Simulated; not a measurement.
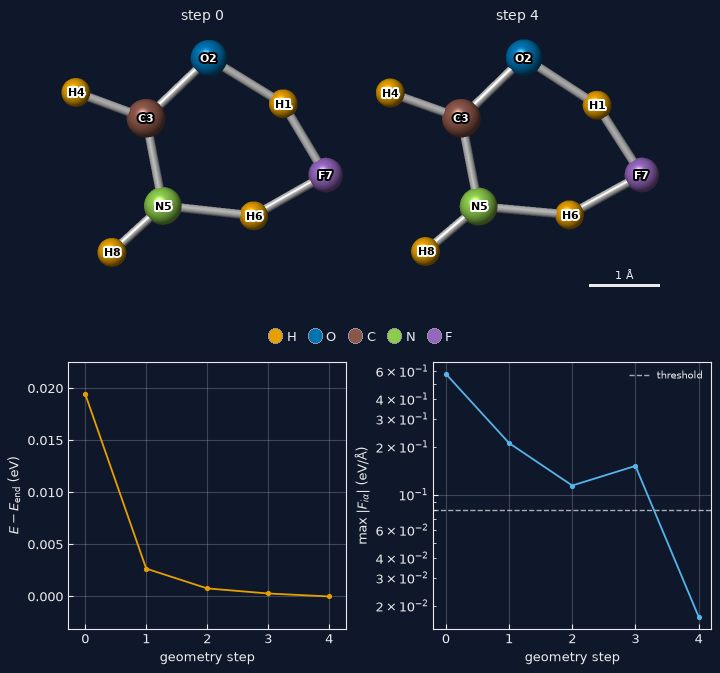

First and last geometry of a constrained relaxation of CH4FNO, with the history of the run. The picture is a ball-and-stick view, seen at a tilt.

The reaction that was planned forms N5–H6, H1–F7 and breaks H1–O2, H6–F7 (atoms numbered from 1 in input order).

These are results of an electronic-structure code, RKS PBE0-D4/def2-SVP, not measurements. Settings: held fixed: the distance between atoms 5 (N) and 6 (H), the distance between atoms 1 (H) and 7 (F), the distance between atoms 1 (H) and 2 (O), the distance between atoms 6 (H) and 7 (F), counting from 1; force threshold 0.08 eV/Å; at most 120 steps.

### Did the run converge, and what did it change?

It converged. The energy falls by 0.019 eV in 4 geometry steps. Largest force component left free by the constraints: 0.58 eV/Å at the start, 0.017 eV/Å at the end. The largest move after the best rigid fit is that of H1, 0.027 Å. Largest moves by element: H 0.027 Å, F 0.020 Å, N 0.014 Å, O 0.009 Å, C 0.005 Å. Near-neighbour distances that change, for instance: C3–H4 1.096 → 1.105 Å, C3–N5 1.292 → 1.302 Å, N5–H8 1.005 → 1.012 Å. Bond angles that change, for instance: H6–N5–H8 131.7° → 134.8°, C3–N5–H8 120.9° → 118.8°. The run took 5.5 s on 2 threads of Intel Xeon 6975P-C, with other jobs on the host.

```json
{"step": "0", "E − E(0), eV": "0.0000", "largest force component, eV/Å": "0.5769"}
{"step": "1", "E − E(0), eV": "-0.0168", "largest force component, eV/Å": "0.2117"}
{"step": "2", "E − E(0), eV": "-0.0187", "largest force component, eV/Å": "0.1143"}
{"step": "3", "E − E(0), eV": "-0.0191", "largest force component, eV/Å": "0.1519"}
{"step": "4", "E − E(0), eV": "-0.0194", "largest force component, eV/Å": "0.0171"}
```
